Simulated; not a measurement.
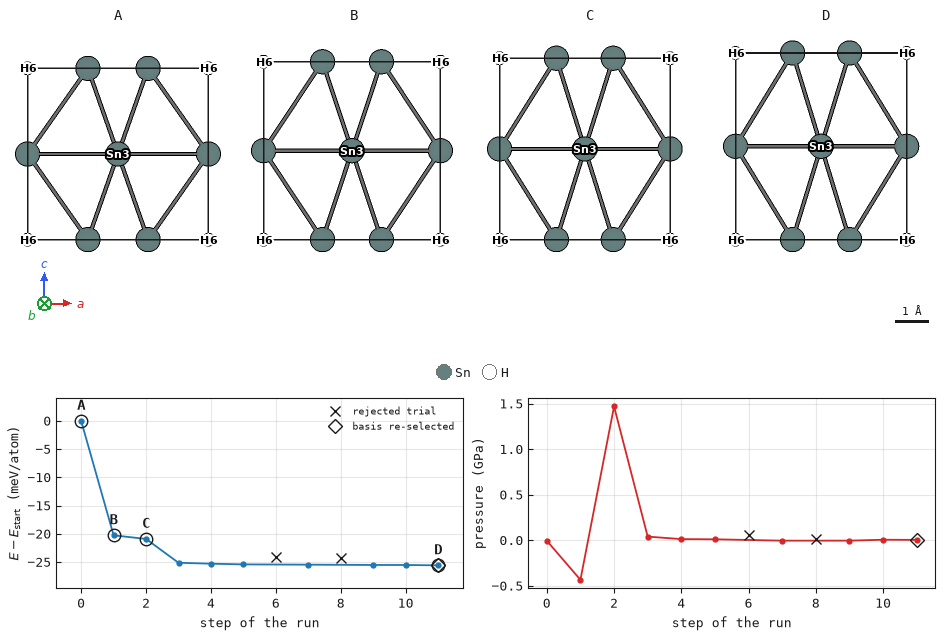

Frames of a relaxation of crystalline Sn$_{5}$H (a generated structure, set up in P6/mmm), marked on the history of the run. The picture is a ball-and-stick view of the cell of the calculation, seen along the b axis.

Method: DFT PBE, scalar-relativistic, plane waves, PAW. Settings: plane-wave cutoff 420 eV; k-point mesh 6 × 6 × 8; occupations gaussian; smearing width 0.1 eV; no spin polarisation; cell and atoms relaxed; force threshold 0.01 eV/Å; at most 80 steps.

Describe the path.

Answer. Over 8 accepted moves (11 points after the start) the energy falls by 25.6 meV per atom. All forces vanish by symmetry, so only the cell relaxes. Pressure: 0.00 GPa at the start and 0.00 GPa at the end. The line search rejected the trial steps at points 6, 8 of the run, counted from 0. At 1 point the geometry stayed and the basis and grid were re-selected for the new cell (energy shift of 0.1 meV per atom at most each time). The atoms keep their places relative to the cell (all moves are under 0.005 Å). The volume changes by −2.5 %, with a = b 6.335 → 5.994 Å (−5.4 %), c 5.196 → 5.663 Å (+9.0 %). Some distances before and after: Sn–Sn 3.168 → 2.997 Å, Sn–Sn 3.177 → 3.318 Å. Among the angles between lasting bonds that change: Sn–Sn–Sn 109.7° → 117.1°, Sn–Sn–Sn 146.5° → 149.8°. The space group stays P6/mmm (No. 191). Cost: 6.1 min on 1 thread of AMD EPYC (Zen 3), on a shared host, peak memory 0.56 GiB. Energy changes below include the shifts from bases selected anew. From step 0 to 1: volume −0.7 %, energy −20.3 meV per atom. From step 1 to 2: volume −5.2 %, energy −0.6 meV per atom. From step 2 to 11: volume +3.6 %, energy −4.7 meV per atom.

```csv
step,"E − E(0), meV/atom","pressure, GPa","volume, Å³/atom",note
0,0.00,0.00,30.101,
1,-20.27,-0.43,29.888,
2,-20.91,1.47,28.348,
3,-25.13,0.04,29.347,
4,-25.29,0.01,29.361,
5,-25.42,0.01,29.361,
6,-24.02,0.06,29.342,rejected
7,-25.46,0.00,29.372,
8,-24.26,0.01,29.376,rejected
9,-25.52,0.00,29.372,
10,-25.52,0.01,29.363,
11,-25.58,0.00,29.363,"same geometry, new basis"
```
